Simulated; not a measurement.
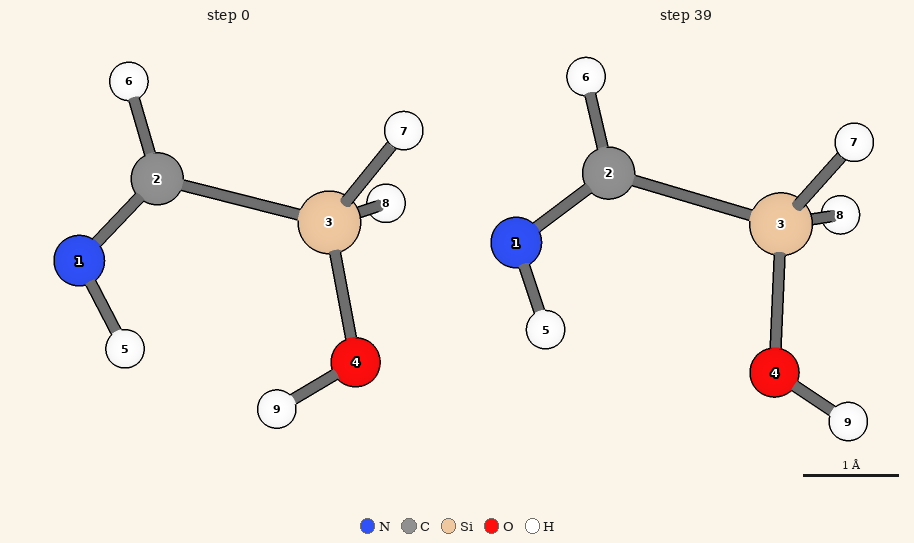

The structure of CH5NOSi before (left) and after (right) a relaxation, at one scale.

Style: ball-and-stick. Shown at a tilt.

The run was meant to prepare an end point of a later path (torsion) calculation, from a guessed geometry; whether the relaxed structure still is that end point isn't judged here.

Theory: RHF/def2-SVP. Settings: no spin polarisation; force threshold 0.015 eV/Å; at most 40 steps.

Q: Describe what moved and what it gained.

A: The relaxation stopped without meeting its thresholds, so the last structure isn't shown to be converged. It used up its limit of 40 steps. The energy falls by 76.4 kJ/mol in 33 accepted moves (39 points after the start). Largest force component: 4.6 eV/Å at the start, 0.015 eV/Å at the end. The line search rejected the trial steps at points 9, 15, 22, 26, 28, 30 of the run, counted from 0. The largest move after the best rigid fit is that of H9, 1.21 Å. Largest moves by element: H 1.21 Å, O 0.42 Å, N 0.29 Å, C 0.09 Å, Si 0.06 Å. Near-neighbour distances that change, for instance: Si3–O4 1.573 → 1.651 Å, N1–H5 1.076 → 1.011 Å, O4–H9 1.007 → 0.944 Å, Si3–H7 1.520 → 1.481 Å. Among the angles between lasting bonds that change: C2–Si3–O4 113.8° → 103.9°, Si3–O4–H9 113.6° → 122.2°, N1–C2–Si3 118.0° → 124.5°. Among other motions, groups turn about Si3–O4 by about 175°.

Time and hardware: the run behind this (9 atoms in its input) lasted 48 s of wall time on one thread of Intel Xeon 6975P-C (Granite Rapids), with a peak memory of 0.17 GiB. Launch command: `dft run input.yaml --threads 1 --pin off --max-ram 2048MiB --backend cpu --events-out ev --progress --plain --runs-dir out`. The host was shared with other jobs. The program was a development build.
